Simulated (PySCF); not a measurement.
Run report: Bk²⁺, atomic calculation

System: Bk²⁺, configuration 1s2 2s2 2p6 3s2 3p6 3d10 4s2 4p6 4d10 4f14 5s2 5p6 5d10 5f8 6s2 6p6 7s1, multiplicity 6.
Method: unrestricted TPSS, cc-pVDZ-X2C, spin-free X2C-1e, Gaussian nucleus (PySCF).

## Input
```python
from pyscf import gto, scf, dft, mp, cc
import basis_set_exchange as bse
mol = gto.M(atom="Bk 0 0 0", charge=2, spin=5, symmetry="D2h",
            basis=gto.basis.parse(bse.get_basis("cc-pVDZ-X2C", elements=["Bk"], fmt="nwchem")),
            nucmod="G")
mf = dft.UKS(mol, xc="TPSS").sfx2c1e()
mf.irrep_nelec = {'Ag': (12, 13), 'B1g': (3, 3), 'B2g': (3, 3), 'B3g': (3, 3), 'Au': (2, 1), 'B1u': (9, 7), 'B2u': (9, 8), 'B3u': (9, 7)}
mf.kernel()
```

The script is an equivalent of what the driver set up; the driver started from orbitals of its own, so the log can be shorter than this script's would be, and it computed the properties (radii, ⟨L²⟩, response) afterwards. It held the occupations shell by shell, which the script's counts by irreducible representation don't always enforce.

Hardware: 1 CPU thread, shared host.

## The program's output (extracts)
```
damping factor = 0
level_shift factor = 0
DIIS = <class 'pyscf.scf.diis.CDIIS'>
diis_start_cycle = 1
diis_space = 10
diis_damp = 0
SCF conv_tol = 1e-09
SCF conv_tol_grad = None
number electrons alpha = 50  beta = 45
XC functionals = TPSS
    J. Tao, J. P. Perdew, V. N. Staroverov, and G. E. Scuseria.,  Phys. Rev. Lett. 91, 146401 (2003)
    J. P. Perdew, J. Tao, V. N. Staroverov, and G. E. Scuseria.,  J. Chem. Phys. 120, 6898 (2004)
    J. Tao, J. P. Perdew, V. N. Staroverov, and G. E. Scuseria.,  Phys. Rev. Lett. 91, 146401 (2003)
    J. P. Perdew, J. Tao, V. N. Staroverov, and G. E. Scuseria.,  J. Chem. Phys. 120, 6898 (2004)
cycle= 1 E= -32076.555494321  delta_E= -0.0199  |g|= 0.127  |ddm|= 0.481
cycle= 2 E= -32076.5548010138  delta_E= 0.000693  |g|= 0.149  |ddm|= 0.315
cycle= 3 E= -32076.5583525014  delta_E= -0.00355  |g|= 0.0126  |ddm|= 0.135
cycle= 4 E= -32076.558634544  delta_E= -0.000282  |g|= 0.00621  |ddm|= 0.18
cycle= 5 E= -32076.5588072325  delta_E= -0.000173  |g|= 0.00256  |ddm|= 0.209
cycle= 6 E= -32076.5588211929  delta_E= -1.4e-05  |g|= 0.000459  |ddm|= 0.0894
cycle= 7 E= -32076.5588216503  delta_E= -4.57e-07  |g|= 0.000133  |ddm|= 0.0222
cycle= 8 E= -32076.5588217801  delta_E= -1.3e-07  |g|= 3.18e-05  |ddm|= 0.00913
cycle= 9 E= -32076.558821788  delta_E= -7.93e-09  |g|= 8.75e-06  |ddm|= 0.00166
cycle= 10 E= -32076.5588217879  delta_E= 9.46e-11  |g|= 4.93e-06  |ddm|= 0.000114
converged SCF energy = -32076.5588217879  <S^2> = 9.754758  2S+1 = 6.3260597
```

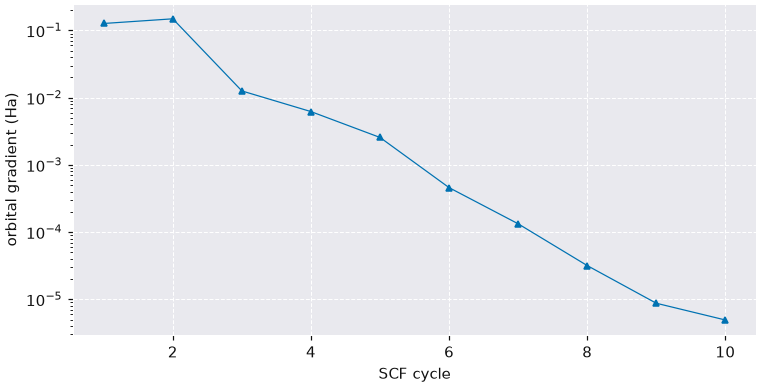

**Figure 1.** Convergence: orbital gradient against the SCF cycle. The residual falls almost steadily, with no more than small rises or pauses. It goes from 0.13 to 4.9×10⁻⁶ in 10 steps.

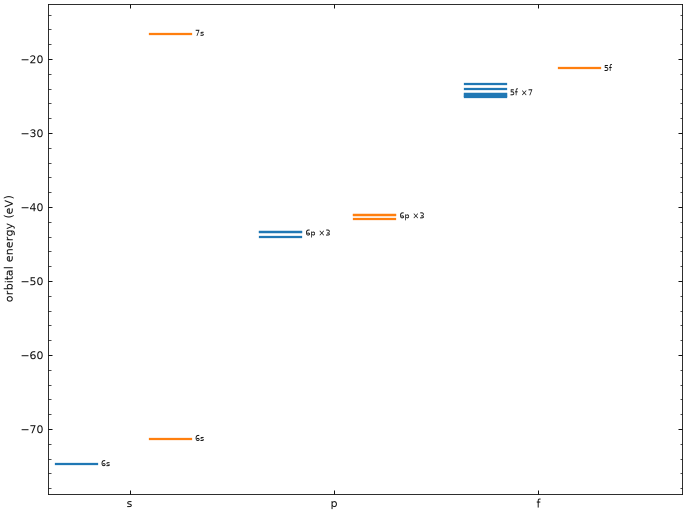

**Figure 2.** Orbital energies of the mean field, from the top down to −74.7 eV, by angular momentum, α spin at the left of each column and β at the right; ×n counts the orbitals under one label. Empty levels that the record names by l alone aren't drawn. The highest filled orbital is 7s β at −16.6 eV, the lowest empty one f β at −21.1 eV.

## Summary

| quantity | value |
| --- | --- |
| outcome | converged |
| total energy | −32076.5588 hartree |
| ⟨S²⟩ | 9.755 |
| ⟨L²⟩ | 12.80 |
| SCF iterations | 10 |
| CPU time | 16 s (integrals apart) |

## Notes

The driver held the occupations shell by shell, and empty f levels lie below the filled 7s. This is not the ground configuration of the species. ⟨S²⟩ is 9.75 where a pure state of this multiplicity has 8.75, so the determinant is spin-contaminated.
